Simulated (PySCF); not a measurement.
# NEVPT2(9,9)/def2-SVP (max memory mb 1860) run of Si2H5 (SMILES [SiH2][SiH3])

Aim: the vertical ionisation energy of Si2H5 at NEVPT2(9,9)/def2-SVP (max memory mb 1860), from 2 runs. 

Program for the calculation: PySCF 2.14.0.

## Step 1: The structure to begin with

The species is Si2H5 (7 atoms), meant as a doublet with charge 0. As SMILES, `[SiH2][SiH3]`. The shape is that of a PBE0-D4/def2-TZVP optimisation.

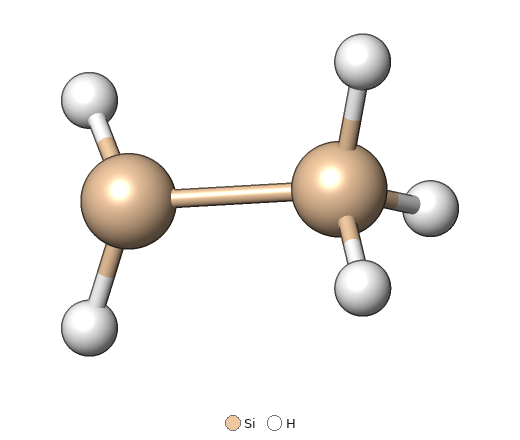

The structure, seen from a chosen angle (silicon light orange, hydrogen white).

## Step 2: A single-point energy at NEVPT2(9,9)/def2-SVP (max memory mb 1860)

Input file job.py:

```python
import numpy
from pyscf import gto, scf, mp, mcscf, mrpt

system = gto.Mole()
system.atom = [
    ('Si', (-0.209600, -1.361200, -0.191100)),
    ('Si', (0.357900, 0.889200, -0.062000)),
    ('H', (-0.002600, -2.123900, 1.070300)),
    ('H', (-1.573600, -1.624600, -0.725600)),
    ('H', (0.210000, 1.502800, -1.408000)),
    ('H', (-0.495800, 1.643100, 0.898600)),
    ('H', (1.774900, 1.006800, 0.372200)),
]
system.charge = 0
system.spin = 1
system.verbose = 3
system.basis = 'def2-svp'
system.max_memory = 1860
system.build()

mf = system.ROHF()
mf.conv_tol = 1e-10
mf.kernel()
if not mf.converged:
    mf = mf.newton().run(mf.mo_coeff, mf.mo_occ)

pt = mp.MP2(scf.addons.convert_to_uhf(mf)).run()
noons, natorbs = mcscf.addons.make_natural_orbitals(pt)
print('natural occupations', numpy.round(noons[:40], 4))
cas = mcscf.CASSCF(mf, 9, 9)
cas.fix_spin_(ss=0.75)
cas.natorb = True
cas.kernel(natorbs)
e_pt2 = mrpt.NEVPT(cas).kernel()
e_tot = cas.e_tot + e_pt2
print(f'total energy: {e_tot:.8f} hartree')
```

On the command line:

```bash
$ OMP_NUM_THREADS=1 python job.py
```

Log:

```text
converged SCF energy = -580.540874512066
E(UMP2) = -580.749805081418  E_corr = -0.208930569352777
E(SCS-UMP2) = -580.762993613508  E_corr = -0.222119101442325
natural occupations [2.0000e+00 2.0000e+00 1.9998e+00 1.9998e+00 1.9995e+00 1.9995e+00
 1.9995e+00 1.9995e+00 1.9995e+00 1.9995e+00 1.9810e+00 1.9768e+00
 1.9723e+00 1.9721e+00 1.9716e+00 1.9615e+00 9.9270e-01 1.7700e-02
 1.6900e-02 1.4800e-02 1.2500e-02 1.1500e-02 1.0800e-02 9.6000e-03
 7.5000e-03 7.1000e-03 6.7000e-03 6.7000e-03 5.9000e-03 5.9000e-03
 4.3000e-03 4.2000e-03 3.8000e-03 3.4000e-03 2.7000e-03 2.3000e-03
 2.2000e-03 2.2000e-03 2.0000e-03 1.7000e-03]
CASSCF energy = -580.593094520822
CASCI E = -580.593094520822  E(CI) = -14.1417532956349  S^2 = 0.7500000
Sr    (-1)',   E = -0.02087610976173
Si    (+1)',   E = -0.00090161456298
Sijrs (0)  ,   E = -0.04212756103278
Sijr  (+1) ,   E = -0.00990011219053
Srsi  (-1) ,   E = -0.02112629008953
Srs   (-2) ,   E = -0.04648812575146
Sij   (+2) ,   E = -0.00163995574036
Sir   (0)' ,   E = -0.01307312093190
Nevpt2 Energy = -0.156132890061274
total energy: -580.74922741 hartree
```

It took 15 s on 1 thread of Intel Xeon 6975P-C (Granite Rapids), shared host; peak memory 0.18 GiB.

## Step 3: The singlet cation

Input file mol.xyz:

```xyz
7
H5Si2
Si    -0.209600    -1.361200    -0.191100
Si     0.357900     0.889200    -0.062000
H     -0.002600    -2.123900     1.070300
H     -1.573600    -1.624600    -0.725600
H      0.210000     1.502800    -1.408000
H     -0.495800     1.643100     0.898600
H      1.774900     1.006800     0.372200
```

Input file job.py:

```python
import numpy
from pyscf import gto, scf, mp, mcscf, mrpt

mol = gto.M(
    atom='mol.xyz',
    max_memory=1860,
    charge=1,
    verbose=3,
    basis='def2-svp',
)

mf = mol.RHF()
mf.conv_tol = 1e-10
mf.kernel()
if not mf.converged:
    mf = mf.newton().run(mf.mo_coeff, mf.mo_occ)

pt = mp.MP2(scf.addons.convert_to_uhf(mf)).run()
noons, natorbs = mcscf.addons.make_natural_orbitals(pt)
print('natural occupations', numpy.round(noons[:40], 4))
cas = mcscf.CASSCF(mf, 9, 8)
cas.fix_spin_(ss=0.0)
cas.natorb = True
cas.kernel(natorbs)
e_pt2 = mrpt.NEVPT(cas).kernel()
energy = cas.e_tot + e_pt2
print('E(%s) = %.9f' % ('NEVPT2', energy))
```

On the command line:

```bash
$ OMP_NUM_THREADS=1 python job.py
```

Log:

```text
converged SCF energy = -580.250348395581
E(UMP2) = -580.451129222889  E_corr = -0.20078082730785
E(SCS-UMP2) = -580.467104842861  E_corr = -0.21675644727967
natural occupations [2.0000e+00 2.0000e+00 1.9998e+00 1.9998e+00 1.9996e+00 1.9996e+00
 1.9995e+00 1.9995e+00 1.9995e+00 1.9995e+00 1.9801e+00 1.9755e+00
 1.9716e+00 1.9712e+00 1.9697e+00 1.9602e+00 2.1100e-02 1.7600e-02
 1.4800e-02 1.2500e-02 1.1500e-02 1.1100e-02 9.9000e-03 8.3000e-03
 6.7000e-03 6.7000e-03 6.3000e-03 5.7000e-03 4.8000e-03 4.5000e-03
 3.9000e-03 3.5000e-03 3.2000e-03 2.2000e-03 2.0000e-03 1.9000e-03
 1.9000e-03 1.6000e-03 1.5000e-03 1.3000e-03]
CASSCF energy = -580.315730763707
CASCI E = -580.315730763707  E(CI) = -13.7659270524898  S^2 = 0.0000000
Sr    (-1)',   E = -0.01710380016413
Si    (+1)',   E = -0.00110347391555
Sijrs (0)  ,   E = -0.04437216326697
Sijr  (+1) ,   E = -0.00945071265645
Srsi  (-1) ,   E = -0.01756263849229
Srs   (-2) ,   E = -0.03587564457251
Sij   (+2) ,   E = -0.00161479457891
Sir   (0)' ,   E = -0.01256516853496
Nevpt2 Energy = -0.139648396181784
E(NEVPT2) = -580.455379160
```

Run time: 12 s. Hardware: 1 thread of Intel Xeon 6975P-C (Granite Rapids), shared host; peak memory 0.17 GiB.

## Step 4: Outcome

Level: NEVPT2(9,9)/def2-SVP (max memory mb 1860).

| quantity | value |
| --- | --- |
| doublet Si2H5: total energy | -580.74923 Eh |
| doublet Si2H5: dipole moment (Hartree–Fock density) | 0.05 D |
| singlet cation: total energy | -580.45538 Eh |
| singlet cation: HOMO energy (Hartree–Fock orbitals) | -17.67 eV |
| singlet cation: LUMO energy (Hartree–Fock orbitals) | -7.08 eV |
| singlet cation: HOMO–LUMO gap (Hartree–Fock orbitals) | 10.58 eV |
| vertical ionisation energy (to the singlet cation) | 7.996 eV |

What this shows: The vertical ionisation energy comes to 8.00 eV (184 kcal/mol). Only the singlet of the ionised species was computed; a triplet could lie lower.
